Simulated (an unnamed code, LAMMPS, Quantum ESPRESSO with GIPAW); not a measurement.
# P2Si3Na8O15: predicting 31P parameters site by site

The model is a phosphosilicate glass of 28 atoms, P2Si3Na8O15, relaxed by DFT.

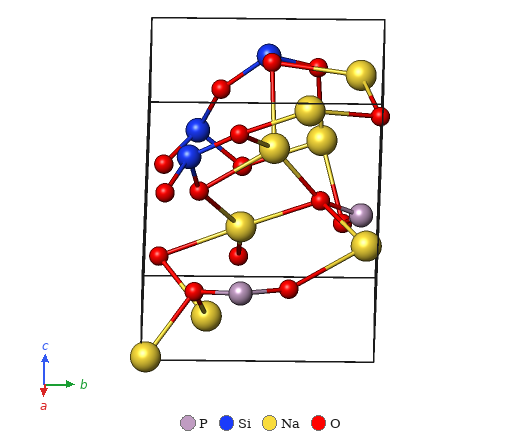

The relaxed model (phosphorus pink, silicon blue, sodium yellow, oxygen red).

| atom | surroundings | further | mean bond (Å) | bridge angle (°) |
| --- | --- | --- | --- | --- |
| P1 | Q2 | next 2 Si | 1.566 | 139 |
| P2 | Q1 | next 1 Si | 1.565 | 145 |

**Question.** What NMR parameters does DFT with PBE give for these sites (GIPAW shieldings, PAW field gradients)?

Shifts follow from reference lines fitted to measured solids with this functional and these files. 31P: δ = (280.8 − σ) / 1.327, zero at 85 % H3PO4, fitted to 6 measured sites in AlPO4, BPO4, CaHPO4·2H2O, GaPO4, Li3PO4 and NH4H2PO4, with a scatter of 0.93 ppm (standard error over the points kept). Those crystals were relaxed in atoms and cell by the unnamed code on the PAW set used for this model (soft_1). The σ that goes into the line is σ_iso plus the shape term of a spherical sample, 7.3 ppm here.

σ_iso holds no macroscopic shape term. These nuclei have spin ½ and no quadrupolar coupling.

| atom | σ_iso (ppm) | span (ppm) | δ_iso (ppm) |
| --- | --- | --- | --- |
| P1 | 291.0 | 225.8 | -13.2 |
| P2 | 272.3 | 157.9 | 0.9 |

The mean 31P shift falls with the number of bridging anions, by 14 ppm per bridge from Q1 to Q2, the order on which Qn assignments rest, though with so few atoms angles weigh in as well. The shares of structural units belong to this one small cell, cooled at 50 K/ps, and are not those of a real glass. The k mesh (2×2×2, shifted) is coarse and was not converged for this cell. The reference line of 31P has a scatter of 0.93 ppm.

Wall times in the study that this comes from, which may hold more runs than are used here (PBE, Na8Si3P2O15, 28 atoms, k-mesh 2×2×2), on shared hosts:

| program | run | cutoff | hardware | wall time |
| --- | --- | --- | --- | --- |
| unnamed code | SCF and fields at the nuclei | 420 eV | 4 threads of Arm Neoverse V1 | 12 s |

Each time is that of one step. Some steps read the files of earlier runs, which need not all be listed here.

[Hosts, paths, dates, database ids (printed as entryN), source tags and the programs' standing remarks are cut or masked in the printed files.]

[Where a shifted k mesh is named, it is that of the shielding runs; field gradients and relaxations by the unnamed code can have run on the unshifted mesh.]

[This study's Quantum ESPRESSO runs used a patched development version (8.0dev).]
